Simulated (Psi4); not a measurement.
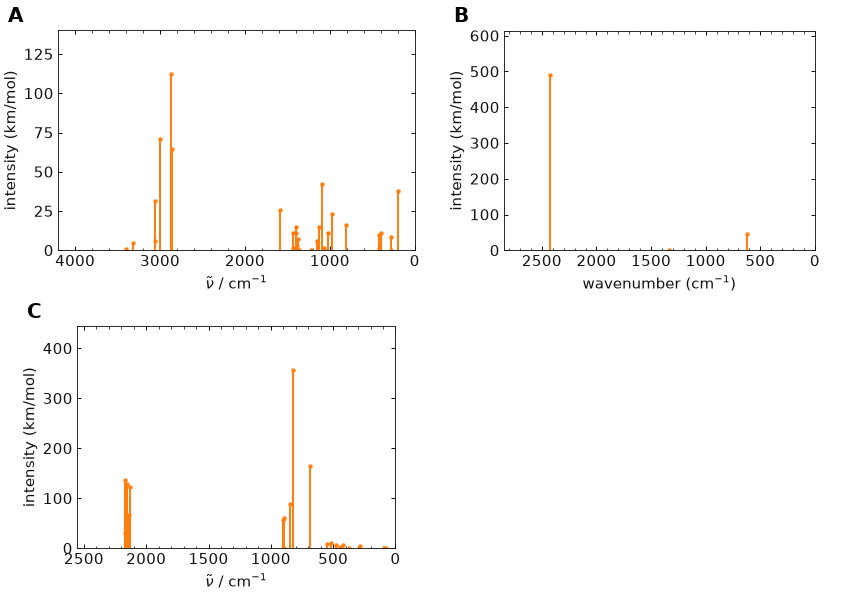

Unscaled harmonic wavenumbers and double-harmonic intensities, PBE/def2-SVP (dispersion D3(BJ)) in Psi4 1.11, at a geometry relaxed at this level, isolated molecule. Modes within 2 cm⁻¹ of each other count as one line, with their intensities summed.

Pair each panel with its molecule.
1. C₂H₈N₂, SMILES CN(C)N
2. CO₂, SMILES O=C=O
3. Si₃H₇, SMILES [SiH3][SiH][SiH3], doublet

A: 1 (most intense lines at 2869.1, 2996.7 and 2857.8 cm⁻¹)
B: 2 (most intense lines at 2422.3 and 623.7 cm⁻¹)
C: 3 (most intense lines at 820.2, 687.0 and 2169.1 cm⁻¹)

Caveats, for all or some of the runs: double-zeta basis.

Cost: 3 timed runs behind this (inputs of 3 to 12 atoms) took 11 s to 17 min of wall time each, on one thread of AMD EPYC 9R45 (Zen 5) or Intel Xeon Platinum 8259CL (Skylake/Cascade Lake). The hosts were shared, so the times are rough.
